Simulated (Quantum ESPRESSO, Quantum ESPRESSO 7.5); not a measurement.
**NaCl, rock salt type, strained in the (001) plane, stepped through biaxial strain in the plane**

Aim: how the results for NaCl, rock salt type, strained in the (001) plane change with biaxial strain in the plane.

Method: plane-wave DFT, PBE, GBRV ultrasoft pseudopotentials, in Quantum ESPRESSO 7.5.

## (1) Starting point

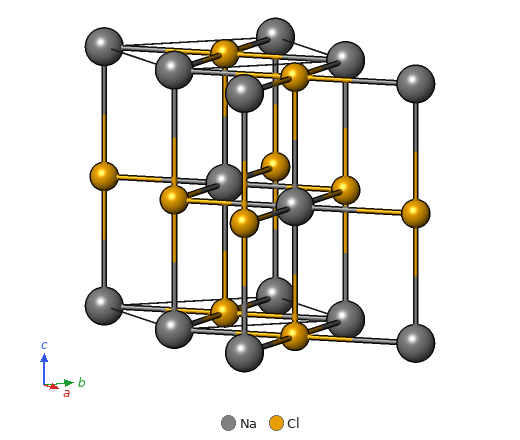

The starting structure, seen from the side, with the c axis up (sodium grey, chlorine orange). 2×1×1 cells are drawn. Some periodic images of atoms are drawn too.

Set-up: The cubic cell is relaxed first; each member is held at its strain in the plane while the axis along [001] relaxes. pwcond (ikind = 0) gives the complex bands along [001] at three points across. Fixed occupations.

Members -2, -1, 0, 1 and 2 took the same steps and show in the table alone.

## (2) Variable-cell relaxation of the reference

The bulk crystal is relaxed in cell and atoms; the members are built on its lattice constants.

The input, ref.vc.in:

```
&control
  prefix = 'ref.vc'
  outdir = './out'
  pseudo_dir = './pseudo'
  nstep = 40
  forc_conv_thr = 0.001
  calculation = 'vc-relax'
/
&system
  ibrav = 0
  nat = 4
  ntyp = 2
  ecutwfc = 50
  ecutrho = 250
  occupations = 'fixed'
/
&electrons
  conv_thr = 1e-10
  mixing_beta = 0.6
  electron_maxstep = 120
/
&ions
/
&cell
  press_conv_thr = 0.2
/
ATOMIC_SPECIES
  Na  22.9898  na_pbe_v1.5.uspp.F.UPF
  Cl  35.4500  cl_pbe_v1.4.uspp.F.UPF
CELL_PARAMETERS angstrom
  4.03050865276332 0.00000000000000 0.00000000000000
  0.00000000000000 4.03050865276332 0.00000000000000
  0.00000000000000 0.00000000000000 5.70000000000000
ATOMIC_POSITIONS crystal
  Na  0.000000000000 0.000000000000 0.000000000000
  Cl  0.500000000000 0.500000000000 0.000000000000
  Na  0.500000000000 0.500000000000 0.500000000000
  Cl  0.000000000000 0.000000000000 0.500000000000
K_POINTS automatic
  6 6 6 0 0 0
```

The run is started by

```sh
> OMP_NUM_THREADS=1 mpirun -n 4 pw.x -nk 4 -in ref.vc.in > ref.vc.out
```

The log of the run:

```text
Program PWSCF v.7.5 starts
[citation notice left out]

     Parallel version (MPI & OpenMP), running on       4 processor cores
     Number of MPI processes:                 4
     Threads/MPI process:                     1

     MPI processes distributed on     1 nodes
[...]
Current dimensions of program PWSCF are:
     Max number of different atomic species (ntypx) = 10
     Max number of k-points (npk) =  40000
     Max angular momentum in pseudopotentials (lmaxx) =  4
     Found identity + ( -0.5000 -0.5000 -0.5000) symmetry
     This is a supercell, fractional translations are disabled
     Message from routine setup:
     using ibrav=0 with symmetry is DISCOURAGED, use correct ibrav instead

     K-points division:     npool     =       4
     Subspace diagonalization in iterative solution of the eigenvalue problem:
     a serial algorithm will be used

     G-vector sticks info
     --------------------
     sticks:   dense  smooth     PW     G-vecs:    dense   smooth      PW
     Sum        1153     933    277                41751    29925    4871

     Using Slab Decomposition

     bravais-lattice index     =            0
     lattice parameter (alat)  =       7.6166  a.u.
     unit-cell volume          =     624.8722 (a.u.)^3
     number of atoms/cell      =            4
     number of atomic types    =            2
     number of electrons       =        32.00
     number of Kohn-Sham states=           16
     kinetic-energy cutoff     =      50.0000  Ry
     charge density cutoff     =     250.0000  Ry
     scf convergence threshold =      1.0E-10
     mixing beta               =       0.6000
     number of iterations used =            8  plain     mixing
     energy convergence thresh.=      1.0E-04
     force convergence thresh. =      1.0E-03
     press convergence thresh. =      2.0E-01
     Exchange-correlation=  SLA  PW   PBX  PBC
                           (   1   4   3   4   0   0   0)
     nstep                     =           40

     celldm(1)=   7.616557  celldm(2)=   0.000000  celldm(3)=   0.000000
     celldm(4)=   0.000000  celldm(5)=   0.000000  celldm(6)=   0.000000

     crystal axes: (cart. coord. in units of alat)
               a(1) = (   1.000000   0.000000   0.000000 )
               a(2) = (   0.000000   1.000000   0.000000 )
               a(3) = (   0.000000   0.000000   1.414214 )

     reciprocal axes: (cart. coord. in units 2 pi/alat)
               b(1) = (  1.000000  0.000000  0.000000 )
               b(2) = (  0.000000  1.000000  0.000000 )
               b(3) = (  0.000000  0.000000  0.707107 )

     PseudoPot. # 1 for Na read from file:
     ./pseudo/na_pbe_v1.5.uspp.F.UPF
     Pseudo is Ultrasoft, Zval =  9.0
     Generated by new atomic code, or converted to UPF format
     Using radial grid of  819 points,  5 beta functions with:
                l(1) =   0
                l(2) =   0
                l(3) =   1
                l(4) =   1
                l(5) =   2
     Q(r) pseudized with  8 coefficients,  rinner =    1.250   1.250   1.250
                                                       1.250   1.250

     PseudoPot. # 2 for Cl read from file:
     ./pseudo/cl_pbe_v1.4.uspp.F.UPF
     Pseudo is Ultrasoft + core correction, Zval =  7.0
     Generated by new atomic code, or converted to UPF format
     Using radial grid of  909 points,  6 beta functions with:
                l(1) =   0
                l(2) =   0
                l(3) =   1
                l(4) =   1
                l(5) =   2
                l(6) =   2
     Q(r) pseudized with  8 coefficients,  rinner =    1.300   1.300   1.300
                                                       1.300   1.300

     atomic species   valence    mass     pseudopotential
     Na                9.00    22.98980     Na( 1.00)
     Cl                7.00    35.45000     Cl( 1.00)

     16 Sym. Ops., with inversion, found

   Cartesian axes

     site n.     atom                  positions (alat units)
         1        Na     tau(   1) = (   0.0000000   0.0000000   0.0000000  )
         2        Cl     tau(   2) = (   0.5000000   0.5000000   0.0000000  )
         3        Na     tau(   3) = (   0.5000000   0.5000000   0.7071068  )
         4        Cl     tau(   4) = (   0.0000000   0.0000000   0.7071068  )

     number of k points=    40
                       cart. coord. in units 2pi/alat
        k(    1) = (   0.0000000   0.0000000   0.0000000), wk =   0.0092593
        k(    2) = (   0.0000000   0.0000000   0.1178511), wk =   0.0185185
        k(    3) = (   0.0000000   0.0000000   0.2357023), wk =   0.0185185
        k(    4) = (   0.0000000   0.0000000  -0.3535534), wk =   0.0092593
        k(    5) = (   0.0000000   0.1666667   0.0000000), wk =   0.0370370
        k(    6) = (   0.0000000   0.1666667   0.1178511), wk =   0.0740741
        k(    7) = (   0.0000000   0.1666667   0.2357023), wk =   0.0740741
        k(    8) = (   0.0000000   0.1666667  -0.3535534), wk =   0.0370370
        k(    9) = (   0.0000000   0.3333333   0.0000000), wk =   0.0370370
        k(   10) = (   0.0000000   0.3333333   0.1178511), wk =   0.0740741
[...]
k(   40) = (  -0.5000000  -0.5000000  -0.3535534), wk =   0.0092593

     Dense  grid:    41751 G-vectors     FFT dimensions: (  40,  40,  60)

     Smooth grid:    29925 G-vectors     FFT dimensions: (  36,  36,  50)

     Estimated max dynamical RAM per process >      76.01 MB

     Estimated total dynamical RAM >     273.47 MB

     Initial potential from superposition of free atoms

     starting charge      31.9874, renormalised to      32.0000

     negative rho (up, down):  2.999E-02 0.000E+00
     Starting wfcs are   18 randomized atomic wfcs

     total cpu time spent up to now is        1.9 secs

     per-process dynamical memory:    44.6 Mb

     Self-consistent Calculation

     iteration #  1     ecut=    50.00 Ry     beta= 0.60
     Davidson diagonalization with overlap
     ethr =  1.00E-02,  avg # of iterations =  1.0

     Threshold (ethr) on eigenvalues was too large:
     Diagonalizing with lowered threshold

     Davidson diagonalization with overlap
     ethr =  3.88E-04,  avg # of iterations =  1.8

     negative rho (up, down):  3.080E-02 0.000E+00

     total cpu time spent up to now is        3.1 secs

     total energy              =    -257.77546465 Ry
     estimated scf accuracy    <       0.11064272 Ry

     iteration #  2     ecut=    50.00 Ry     beta= 0.60
[...]
negative rho (up, down):  2.986E-02 0.000E+00

[...]
total energy              =    -257.80623894 Ry
[...]
number of atomic types    =            2
     number of electrons       =        32.00
     number of Kohn-Sham states=           16
     kinetic-energy cutoff     =      50.0000  Ry
     charge density cutoff     =     250.0000  Ry
     scf convergence threshold =      1.0E-10
     mixing beta               =       0.6000
     number of iterations used =            8  plain     mixing
     press convergence thresh. =      2.0E-01
     Exchange-correlation=  SLA  PW   PBX  PBC
                           (   1   4   3   4   0   0   0)

     celldm(1)=   7.616557  celldm(2)=   0.000000  celldm(3)=   0.000000
     celldm(4)=   0.000000  celldm(5)=   0.000000  celldm(6)=   0.000000

     crystal axes: (cart. coord. in units of alat)
               a(1) = (   1.000037   0.000000   0.000000 )
               a(2) = (   0.000000   1.000037   0.000000 )
               a(3) = (   0.000000   0.000000   1.414267 )

     reciprocal axes: (cart. coord. in units 2 pi/alat)
               b(1) = (  0.999963  0.000000  0.000000 )
               b(2) = (  0.000000  0.999963  0.000000 )
               b(3) = (  0.000000  0.000000  0.707080 )

     PseudoPot. # 1 for Na read from file:
     ./pseudo/na_pbe_v1.5.uspp.F.UPF
     Pseudo is Ultrasoft, Zval =  9.0
     Generated by new atomic code, or converted to UPF format
     Using radial grid of  819 points,  5 beta functions with:
                l(1) =   0
                l(2) =   0
                l(3) =   1
                l(4) =   1
                l(5) =   2
     Q(r) pseudized with  8 coefficients,  rinner =    1.250   1.250   1.250
                                                       1.250   1.250

     PseudoPot. # 2 for Cl read from file:
     ./pseudo/cl_pbe_v1.4.uspp.F.UPF
     Pseudo is Ultrasoft + core correction, Zval =  7.0
     Generated by new atomic code, or converted to UPF format
     Using radial grid of  909 points,  6 beta functions with:
                l(1) =   0
                l(2) =   0
                l(3) =   1
                l(4) =   1
                l(5) =   2
                l(6) =   2
     Q(r) pseudized with  8 coefficients,  rinner =    1.300   1.300   1.300
                                                       1.300   1.300

     atomic species   valence    mass     pseudopotential
     Na                9.00    22.98980     Na( 1.00)
     Cl                7.00    35.45000     Cl( 1.00)

     16 Sym. Ops., with inversion, found

   Cartesian axes

     site n.     atom                  positions (alat units)
         1        Na     tau(   1) = (   0.0000000   0.0000000   0.0000000  )
         2        Cl     tau(   2) = (   0.5000187   0.5000187   0.0000000  )
         3        Na     tau(   3) = (   0.5000187   0.5000187   0.7071337  )
         4        Cl     tau(   4) = (   0.0000000   0.0000000   0.7071337  )

     number of k points=    40
                       cart. coord. in units 2pi/alat
        k(    1) = (   0.0000000   0.0000000   0.0000000), wk =   0.0092593
        k(    2) = (   0.0000000   0.0000000   0.1178466), wk =   0.0185185
        k(    3) = (   0.0000000   0.0000000   0.2356933), wk =   0.0185185
        k(    4) = (   0.0000000   0.0000000  -0.3535399), wk =   0.0092593
        k(    5) = (   0.0000000   0.1666604   0.0000000), wk =   0.0370370
        k(    6) = (   0.0000000   0.1666604   0.1178466), wk =   0.0740741
        k(    7) = (   0.0000000   0.1666604   0.2356933), wk =   0.0740741
        k(    8) = (   0.0000000   0.1666604  -0.3535399), wk =   0.0370370
        k(    9) = (   0.0000000   0.3333209   0.0000000), wk =   0.0370370
        k(   10) = (   0.0000000   0.3333209   0.1178466), wk =   0.0740741
[...]
k(   40) = (  -0.4999813  -0.4999813  -0.3535399), wk =   0.0092593

     Dense  grid:    41751 G-vectors     FFT dimensions: (  40,  40,  60)

     Smooth grid:    29925 G-vectors     FFT dimensions: (  36,  36,  50)

     Estimated max dynamical RAM per process >      76.65 MB

     Estimated total dynamical RAM >     276.02 MB

     Initial potential from superposition of free atoms

     starting charge      31.9874, renormalised to      32.0000

     negative rho (up, down):  3.000E-02 0.000E+00
     Starting wfcs are   18 randomized atomic wfcs

     total cpu time spent up to now is       15.7 secs

     per-process dynamical memory:    71.8 Mb

     Self-consistent Calculation

     iteration #  1     ecut=    50.00 Ry     beta= 0.60
     Davidson diagonalization with overlap
     ethr =  1.00E-06,  avg # of iterations =  7.0

     negative rho (up, down):  3.059E-02 0.000E+00

     total cpu time spent up to now is       17.0 secs

     total energy              =    -257.78143370 Ry
     estimated scf accuracy    <       0.10261359 Ry

[...]
iteration # 10     ecut=    50.00 Ry     beta= 0.60
[...]
negative rho (up, down):  2.917E-02 0.000E+00

[...]
End of self-consistent calculation

          k = 0.0000 0.0000 0.0000 (  3705 PWs)   bands (ev):

   -48.2148 -48.2139 -20.1455 -20.1352 -20.1352 -20.1281 -20.1281 -20.1281
   -11.8265 -11.4773  -0.8136   0.1978   0.1978   0.7638   0.7638   0.7638

          k = 0.0000 0.0000 0.1178 (  3736 PWs)   bands (ev):

   -48.2147 -48.2140 -20.1448 -20.1347 -20.1347 -20.1298 -20.1286 -20.1286
   -11.8009 -11.4982  -0.7544   0.2318   0.2318   0.5829   0.7213   0.7213

          k = 0.0000 0.0000 0.2357 (  3740 PWs)   bands (ev):

   -48.2146 -48.2141 -20.1426 -20.1339 -20.1334 -20.1334 -20.1299 -20.1299
   -11.7325 -11.5574  -0.5682   0.1754   0.3271   0.3271   0.6090   0.6090

          k = 0.0000 0.0000-0.3535 (  3752 PWs)   bands (ev):

   -48.2143 -48.2143 -20.1387 -20.1387 -20.1316 -20.1316 -20.1316 -20.1316
   -11.6426 -11.6426  -0.2473  -0.2473   0.4639   0.4639   0.4639   0.4639

          k = 0.0000 0.1667 0.0000 (  3725 PWs)   bands (ev):

   -48.2147 -48.2139 -20.1441 -20.1381 -20.1343 -20.1321 -20.1291 -20.1282
   -11.7766 -11.4716  -0.7023  -0.0622   0.2430   0.3825   0.6755   0.7354

          k = 0.0000 0.1667 0.1178 (  3739 PWs)   bands (ev):

   -48.2146 -48.2140 -20.1447 -20.1367 -20.1344 -20.1339 -20.1286 -20.1286
   -11.7536 -11.4892  -0.6977   0.0211   0.1928   0.2730   0.6991   0.6991

[...]
highest occupied level (ev):     0.7638

!    total energy              =    -257.80796576 Ry
     estimated scf accuracy    <          7.4E-11 Ry

     The total energy is the sum of the following terms:
     one-electron contribution =    -165.62579303 Ry
     hartree contribution      =      91.76150908 Ry
     xc contribution           =     -47.78530215 Ry
     ewald contribution        =    -136.15837965 Ry

     convergence has been achieved in  10 iterations

     negative rho (up, down):  2.917E-02 0.000E+00

     Forces acting on atoms (cartesian axes, Ry/au):

     atom    1 type  1   force =     0.00000000    0.00000000    0.00000000
     atom    2 type  2   force =     0.00000000    0.00000000    0.00000000
     atom    3 type  1   force =     0.00000000    0.00000000    0.00000000
     atom    4 type  2   force =     0.00000000    0.00000000    0.00000000

     Total force =     0.000000     Total SCF correction =     0.000000

     Computing stress (Cartesian axis) and pressure

     negative rho (up, down):  2.917E-02 0.000E+00
          total   stress  (Ry/bohr**3)                   (kbar)     P=        0.20
   0.00000138   0.00000000   0.00000000            0.20        0.00        0.00
   0.00000000   0.00000138   0.00000000            0.00        0.20        0.00
   0.00000000   0.00000000   0.00000141            0.00        0.00        0.21

[...]
=------------------------------------------------------------------------------=
   JOB DONE.
=------------------------------------------------------------------------------=
```

It took 25 s on 4 MPI ranks of Intel Xeon Platinum 8375C at 2.90GHz (Ice Lake), shared host; peak memory 0.48 GiB; 1.7 min of CPU time.

Little changed from the start: no atom moved by 0.005 Å and no cell edge by 0.1 %.

 The last row is no step: it is a fresh SCF in the final cell with a new plane-wave basis, +0 meV from the row before.

Read from the output:

* free energy: -3507.6561 eV
* valence top, on the run's zero: 0.7638 eV

(Part 1 of 6 ends here.)

[Logs are printed without paths, hosts, clocks, repeated set-up lines and the standing remarks that a program may print on its own settings, such as how far it seeks lower states.]

[Hosts, paths, dates, database ids (printed as entryN), source tags and the programs' standing remarks are cut or masked in the printed files.]

[Maps of the electrostatic potential energy from the unnamed code leave out the sawtooth potential of an applied field or a dipole correction, so their vacuum need not be flat; planar profiles and work functions include it.]
